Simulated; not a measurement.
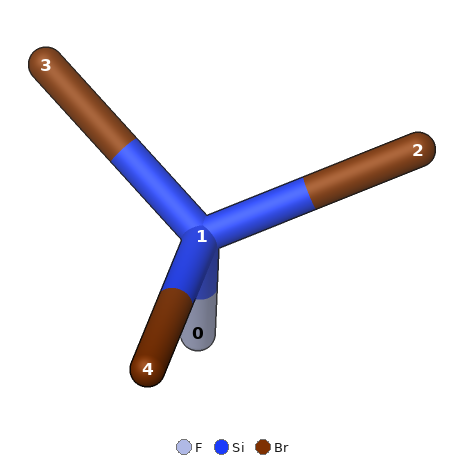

The picture shows the input geometry. Atoms are numbered from 0, in the order of the input.

Input:

```yaml
crystal:
  periodic: [false, false, false]
  atoms:
    - {symbol: F, position_ang: [-1.259399, -0.667148, 0.856534]}
    - {symbol: Si, position_ang: [-0.058468, -0.049955, 0.038393]}
    - {symbol: Br, position_ang: [1.748108, -1.169694, 0.540124]}
    - {symbol: Br, position_ang: [-0.522772, -0.234669, -2.087526]}
    - {symbol: Br, position_ang: [0.142532, 2.047866, 0.611074]}
basis:
  gaussian: {orbitals: "6-31G*"}
hamiltonian: {xc: {name: PBE}, dispersion: d4}
md: {timestep: 1 fs, n_steps: 50, ensemble: nvt_langevin, temperature: 500, initial_velocities: maxwell_boltzmann, friction: 0.01, seed: 656}
```

It was started with:

```sh
dft run in.yaml --threads 4 --pin off --events-out ev --progress --plain --max-ram 11315MiB
```

Result (its end):

```
mean field -220675.85583138 eV, -8109.6881223357 hartree, gradient 2.3e-5 eV, S^2 0.000000; 1 other end points of the search recorded, 0 dependent functions left out
the calculation of the forces begins
reference -220675.85586556 eV, -8109.6881235917 hartree; 64, 64 occupied and 75, 75 virtual orbitals, 1388 factors
md step    50: t =    50.00 fs  T =   349.7 K  F+E_penalty+E_count = -220676.10493935 eV  E_kin = 0.226032 eV  (27 SCF iters)
Total energy: -220676.10497353 eV, -8109.6972781410 hartree
Atom 0 at    -1.334637    -0.788737     0.982466 Å, force     1.349018     0.850055    -1.031808 eV/Å
Atom 1 at    -0.080937    -0.110591     0.100220 Å, force    -1.021298     0.317752     0.619019 eV/Å
Atom 2 at     1.767427    -1.214011     0.637478 Å, force    -0.208812     0.061378    -0.111096 eV/Å
Atom 3 at    -0.552392    -0.133650    -2.090494 Å, force     0.050159    -0.282379     0.458724 eV/Å
Atom 4 at     0.175159     2.113548     0.570110 Å, force    -0.169068    -0.946806     0.065160 eV/Å
Dipole moment:     0.121541    -0.032788    -0.075604 e Å
```

The calculation finished and met its thresholds.

Cost: a run of the calculation behind this (5 atoms in its input) took 74 s on 4 threads of Arm Neoverse V2. The host was shared, so the time is rough. The program was a development build.
